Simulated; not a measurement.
## Run report: LiH, single-point calculation

System: LiH (R-3m, 8 atoms in the cell).
Method: DFT r2SCAN, scalar-relativistic, plane waves, PAW, no spin polarisation.

The structure was made by a generator, so it may or may not be a known phase.

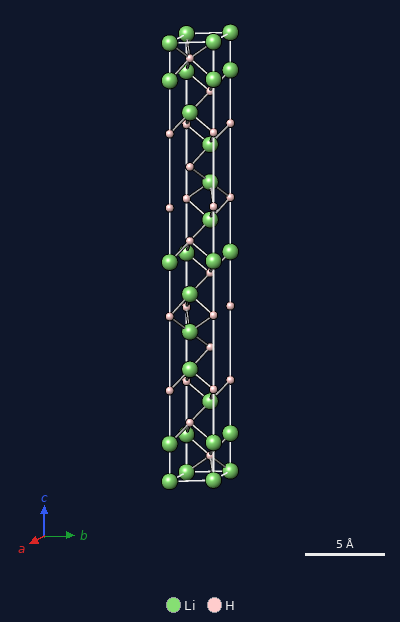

Fig. 1: The structure as given in the input (ball-and-stick view of the cell 3 times as large as that of the calculation, set on its symmetry axes, seen slightly off an axis).

**Results in brief**

```json
{"quantity": "outcome", "value": "converged"}
{"quantity": "space group (tolerance 0.01 Å)", "value": "R-3m (166)"}
{"quantity": "electrons treated", "value": "16"}
{"quantity": "free energy", "value": "−887.8488 eV"}
{"quantity": "Fermi energy", "value": "2.479 eV"}
{"quantity": "gap on the k-point mesh", "value": "4.24 eV"}
{"quantity": "hardware", "value": "4 threads of Arm Neoverse V2, 24 GiB of memory available, shared host"}
{"quantity": "wall time", "value": "4.6 s (CPU time 18 s)"}
{"quantity": "peak memory", "value": "0.49 GiB"}
```

**The input**
```yaml
crystal:
  lattice:
    - [1.4032998928, 0.8101955874, 9.5201129986]
    - [-1.4032998928, 0.8101955874, 9.5201129986]
    - [0.0, -1.6203911251, 9.5201130028]
  atoms:
    - { symbol: Li, position: [0.0, 0.0, 0.0] }
    - { symbol: Li, position: [0.5, 0.5, 0.5] }
    - { symbol: Li, position: [0.914248, 0.914248, 0.914248] }
    - { symbol: Li, position: [0.085752, 0.085752, 0.085752] }
    - { symbol: H, position: [0.792842, 0.792842, 0.792842] }
    - { symbol: H, position: [0.207158, 0.207158, 0.207158] }
    - { symbol: H, position: [0.623828, 0.623828, 0.623828] }
    - { symbol: H, position: [0.376172, 0.376172, 0.376172] }
basis:
  ecutwfc: 500
kpoints:
  mp_grid: { grid: [12, 12, 12] }
hamiltonian:
  xc: r2scan
scf:
  occupations: { method: gaussian, width: 0.02 }
output:
  forces: false
  stress: false
  eigenvalues: true
  eigenstates:
    kpoints:
      - [0.0, 0.5, 0.5]
      - [0.004466842, 0.495533158, 0.5]
      - [-0.004466842, 0.504466842, 0.5]
      - [0.002578933, 0.502578933, 0.494842135]
      - [-0.002578933, 0.497421067, 0.505157865]
      - [0.030303461, 0.530303461, 0.530303461]
      - [-0.030303461, 0.469696539, 0.469696539]
      - [0.004982115, 0.498665046, 0.496352839]
      - [-0.004982115, 0.501334954, 0.503647161]
      - [0.024586317, 0.518269248, 0.521427783]
      - [-0.024586317, 0.481730752, 0.478572217]
      - [0.023251363, 0.523251363, 0.517780621]
      - [-0.023251363, 0.476748637, 0.482219379]
      - [0.021563591, 0.516405726, 0.514517816]
      - [-0.021563591, 0.483594274, 0.485482184]
      - [0.0, 0.0, 0.5]
      - [0.004466842, -0.004466842, 0.5]
      - [-0.004466842, 0.004466842, 0.5]
      - [0.002578933, 0.002578933, 0.494842135]
      - [-0.002578933, -0.002578933, 0.505157865]
      - [0.030303461, 0.030303461, 0.530303461]
      - [-0.030303461, -0.030303461, 0.469696539]
      - [0.004982115, -0.001334954, 0.496352839]
      - [-0.004982115, 0.001334954, 0.503647161]
      - [0.024586317, 0.018269248, 0.521427783]
      - [-0.024586317, -0.018269248, 0.478572217]
      - [0.023251363, 0.023251363, 0.517780621]
      - [-0.023251363, -0.023251363, 0.482219379]
      - [0.021563591, 0.016405726, 0.514517816]
      - [-0.021563591, -0.016405726, 0.485482184]
    e_range: [-5.741934, 5.741934]
checkpoint:
  read: start.run
  write: ck
  compress: false
  write_wavefunctions: false
  write_every: 100000
```

Launched with:
```bash
dft run input.yaml --threads 4 --pin off --max-ram 8192MiB --backend cpu --events-out ev --progress --plain --runs-dir out
```

**Output**
```
Warning: checkpoint.read: basis.fft_grid_basis: the saved state records [[1, -1, 0], [0, 1, 0], [0, -1, 1]]; without it this run's FFT boxes would lie on [[1, 0, -1], [0, 1, -1], [0, 0, 1]]; this run lays them on the saved basis, on which the saved density and orbitals are stored
Engine: dft, aarch64-unknown-linux-gnu
Pseudopotentials: kind: paw
Pseudopotential: Li, paw, valence charge 3, recommended cutoff 500 eV (meta_gga), Li.paw
Pseudopotential: H, paw, valence charge 1, recommended cutoff 500 eV (meta_gga), H.paw
Functional definition: r2SCAN
  parameter k0 = 0.174
  parameter k1 = 0.065
  parameter a1 = 4.9479
  exchange = r2scan_x(k0 = k0, k1 = k1, a1 = a1)
  correlation = r2scan_c
Crystal: 8 atoms, lattice volume = 64.943 Å³
Basis set: ecut = 500 eV, 1625 PW (Γ), FFT grids on a1−a2, a2, −a2+a3, exchange–correlation on 96×288×96 points (64 copies of the dense FFT grid, shifted against one another)
Bands: 16, of which v1, the nominal top of the filled ones, is band 8 counted from 1 (7 counted from 0)
Symmetry: 12 space group operations
Space group: R-3m (ITA 166), of the structure as read, at distance tolerance 4.0e-5 Å
k-points: 189 of 1728
Non-local potential: Li, projectors of the file, l = 0: 3, l = 1: 2, l = 2: 1
Non-local potential: H, projectors of the file, l = 0: 2, l = 1: 1
PAW form: soft (Blöchl's): semilocal exchange-correlation on the pseudo side does not see the compensation charge
PAW one-centre angular grid: Li, 302 points (default); XC on 327 of its mesh's 2665 points in the sphere
PAW one-centre angular grid: H, 302 points (default); XC on 160 Gauss nodes
Initial density: read from a saved state, or passed on in memory by an earlier SCF of this step, an earlier step, the calling program or the single point that the run made first
Stability of the state it starts from, as read at its close in the unpolarized treatment: not read negative (Ritz values of 1 − χ₀K, real part plus size of imaginary part, from 0.98 to 1.1, by its mixing steps under the symmetry group of the SCF that read it)
Initial wavefunctions: pseudopotential atomic-orbital guess
Functional: x = r2scan, c = r2scan; τ floored in thin density (d = 2e-4 eV/Å³)
iter 1 solved again at ethr=2.84e-9 eV; its pass at ethr=3.10e-3 eV (dr2=4.54e-7 eV) is discarded
SCF iter   1: F=—  HF=-887.848784 eV  |F-HF|=—  |Δ(HF+E_count)|=         —  Δρ=1.24e-6  dr2=7.23e-10  dr2_τ=5.32e-11  ethr=2.84e-9  ⟨swp⟩=3.0  Hψ=22395  notcnv=0
preconditioner: auto → none  [insulator: Δε(μ)=4.242 eV  Ē_g=11.354 eV  σ=0.020 eV  W_gap=1.00  n_scr=6 (ndim 8)  ℏωp=13.0 eV  f_vac=0.000  D(μ)=0.00/eV (n_scr^D=0)  ε∞_Penn≈2.3]
SCF iter   2: F=-887.848784 eV  HF=-887.848784 eV  |F-HF|=1.26e-10  |Δ(HF+E_count)|=  4.36e-10  Δρ=5.41e-7  dr2=9.83e-11  dr2_τ=1.22e-11  ethr=4.52e-12  ⟨swp⟩=3.1  Hψ=7567  notcnv=0
SCF 1 converged in 2 iterations: F = -887.848784 eV  dr2 = 9.83e-11
  greatest PAW one-centre occupation: 0.999 electrons in one spin orbital (limit 2), on the Li atom at site 1 (counted from 0), in its partial waves of l = 0
NSCF: frozen V_eff on 30 k-points
SCF converged after 2 iterations
Free energy (F): -887.848784 eV
Harris-Foulkes:  -887.848784 eV  (|F-HF|=1.26e-10)
Internal energy: -887.848784 eV  (E = F + TS)
E sigma→0 (E₀):  -887.848784 eV
Fermi energy:    2.478675 eV
--- Per-component energies (eV) ---
  E_band       = -376.979665
  E_kinetic    = 144.964985
  E_local      = -504.192263  (includes V_loc(G=0)·N_el)
  E_nonlocal   = -127.090577
  E_hartree    = 141.535243
  E_xc         = -80.356551
  E_vxc        = -112.690991  (∫ρ·V_xc dr)
  E_paw        = -89.471767  (= ΣΔE_a)
  E_vpaw       = -66.604997  (= ΣTr[D̂ρ^β])
  E_aug_tail   = -0.002232  (compensation charges beyond the density's cutoff)
  E_vtau       = 5.565949  (kinetic-family band-sum trace: ∫τ·v_τ [+ j·A + Jᵃ·Aᵃ] dr)
  E_ewald      = -373.235623
  E_smearing   = -0.000000  (= −TS)
  E_closure    = 0.000000  (closes the sum)
  Σ components = -887.848784   (vs F -887.848784, Δ=0.00e0)
--- Band table (eV; the first three rows and the last of 189) ---
  k-point 0: bands = ["-45.3003", "-45.2502", "-45.2469", "-45.2031", "-5.1083", "-4.0539", "-4.0331", "-2.4561", "5.6693", "10.1953", "10.2196", "15.7074", "17.0524", "17.0683", "17.7520", "18.0547"]
  k-point 1: bands = ["-45.2981", "-45.2482", "-45.2444", "-45.2013", "-4.9891", "-3.9704", "-3.8599", "-2.3091", "5.7272", "10.0371", "10.4738", "14.3325", "15.4312", "15.7242", "16.8509", "16.9597"]
  k-point 2: bands = ["-45.2920", "-45.2425", "-45.2377", "-45.1965", "-4.6347", "-3.6560", "-3.4164", "-1.8823", "5.8959", "9.8474", "10.7425", "11.7815", "12.8426", "13.4372", "14.9268", "15.4959"]
  k-point 188: bands = ["-45.2998", "-45.2562", "-45.2406", "-45.2038", "-4.9396", "-4.6987", "-3.0347", "-3.0206", "6.9017", "7.0731", "14.4144", "14.4489", "15.9770", "16.1715", "18.0450", "18.0450"]
```

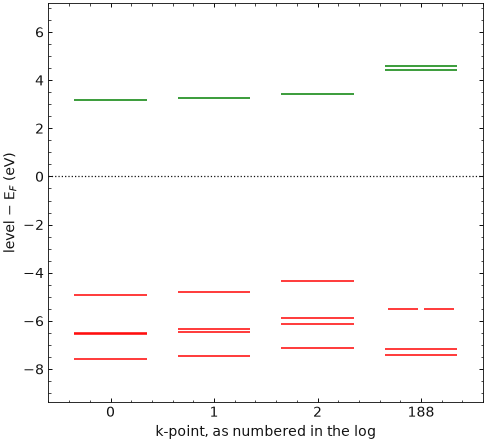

Fig. 2: Kohn–Sham levels near the Fermi level (dotted) at the few k-points that the log prints; levels within 0.02 eV of each other stand side by side. Among these points the highest filled and lowest empty levels are 7.55 eV apart; the gap on the full mesh, 4.24 eV, has an edge at a point that isn't printed.
